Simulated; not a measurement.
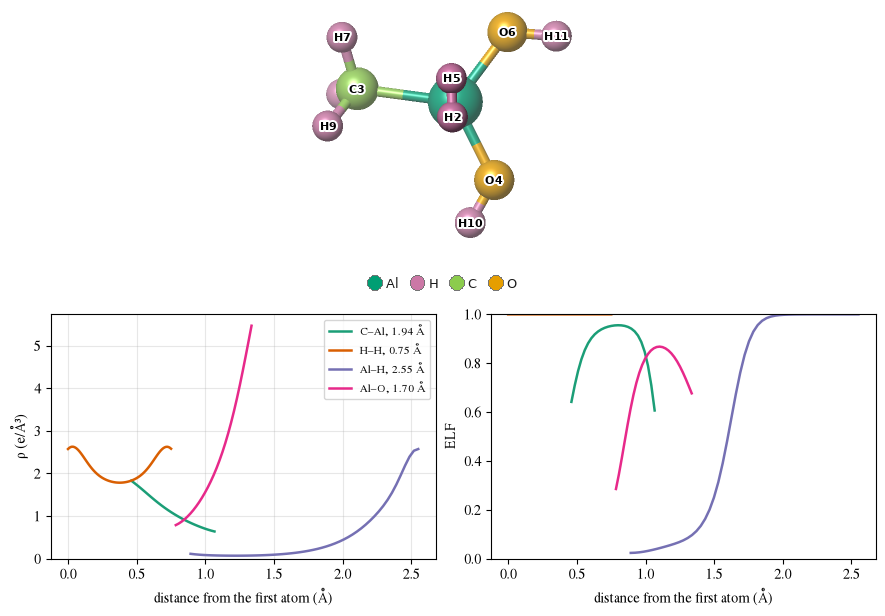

CH5AlO2···H2. Total electron density and ELF along straight lines between neighbouring atoms. The curves leave out the atomic cores. The structure is drawn too.

The product side of a reaction path; geometry: PBE0-D4/def2-TZVP.

The calculation used RKS PBE0-D4/def2-TZVPP.

```xyz
11

Al   -0.5122    0.1941    0.2078
H     0.5984    0.5160   -2.0654
C     0.9084   -0.8916    0.9588
O    -1.7824   -0.4204   -0.7446
H     0.9693    1.0470   -1.6863
O    -0.5902    1.8397    0.6146
H     1.7700   -0.2762    1.2298
H     0.5769   -1.4021    1.8683
H     1.2481   -1.6634    0.2627
H    -1.8835   -1.3449   -0.9608
H    -1.3027    2.4020    0.3150
```

What can be read from the curves?

C–Al (1.94 Å): ρ is about 0.74 e/Å³ halfway; the ELF peaks at about 0.95 between the atoms: a shared but strongly polarised pair.
H–H (0.75 Å): ρ is about 1.8 e/Å³ halfway; the ELF peaks at about 1 between the atoms.
Al1···H2 (2.55 Å): the density falls to about 0.07 e/Å³ on the way; the ELF climbs to about 1 towards the hydrogen.
Al–O (1.70 Å): ρ at the midpoint is about 0.92 e/Å³; the ELF peaks at about 0.85 in the valence shell of O, 0.6 Å from its nucleus, and is about 0.50 at the midpoint.

Run time: a run of the PBE0-D4/def2-TZVPP calculation behind this (11 atoms in its input) took 2.4 s on 4 threads of Arm Neoverse V1. The command was `dft run in.yaml --threads 4 --pin off --events-out ev --progress --plain --max-ram 9574MiB`. The host was shared, so the time is rough. The program was a development build.
